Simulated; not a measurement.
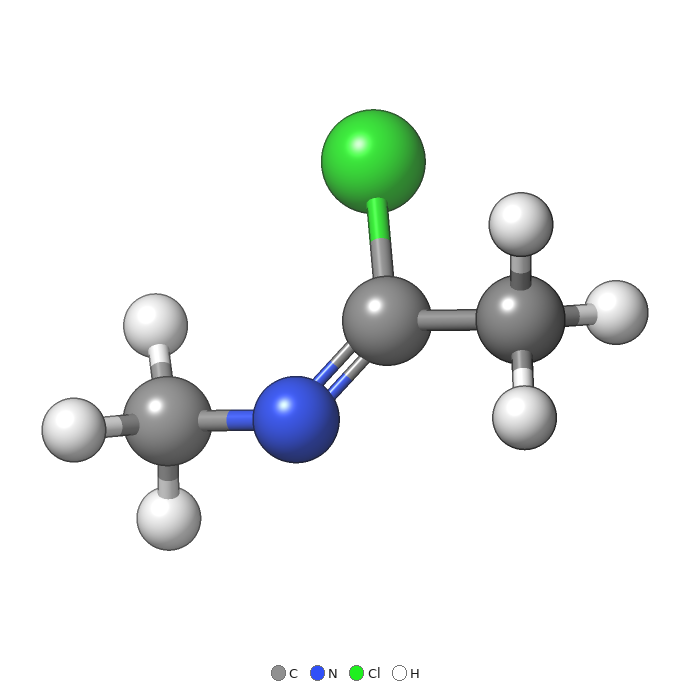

Starting geometry of the run.

The calculation was set up as follows.

```yaml
crystal:
  periodic: [false, false, false]
  atoms:
    - {symbol: C, position_ang: [-1.463516, 1.198820, -0.178120]}
    - {symbol: N, position_ang: [-0.733153, -0.031749, -0.247253]}
    - {symbol: C, position_ang: [0.449006, -0.171893, 0.106635]}
    - {symbol: C, position_ang: [1.206399, -1.448667, 0.032358]}
    - {symbol: Cl, position_ang: [1.453057, 1.153924, 0.772291]}
    - {symbol: H, position_ang: [-1.818897, 1.450947, -1.180374]}
    - {symbol: H, position_ang: [-2.349324, 1.044740, 0.443172]}
    - {symbol: H, position_ang: [-0.882076, 2.034848, 0.221126]}
    - {symbol: H, position_ang: [1.554062, -1.737737, 1.026333]}
    - {symbol: H, position_ang: [2.088974, -1.325928, -0.598892]}
    - {symbol: H, position_ang: [0.560967, -2.224306, -0.376675]}
basis:
  gaussian: {orbitals: "6-31G*"}
hamiltonian: {xc: {name: PBE}}
correlation: {method: rpa}
md: {timestep: 1 fs, n_steps: 50, ensemble: nvt_nose_hoover, temperature: 300, initial_velocities: maxwell_boltzmann, seed: 149}
```

It was started with:

```sh
dft run in.yaml --threads 4 --pin off --events-out ev --progress --plain --max-ram 10444MiB
```

Output:

```
Error: forces are implemented only for Hartree–Fock and Kohn–Sham states of molecules, for MP2, coupled cluster and FCI on these and for active spaces without a correction or with SC-NEVPT2: ask for no forces
```

The program refused the input.

The run behind this (11 atoms in its input) lasted 0.05 s of wall time on 4 threads of Arm Neoverse V1. The host was shared, so the time is rough. The program was a development build.
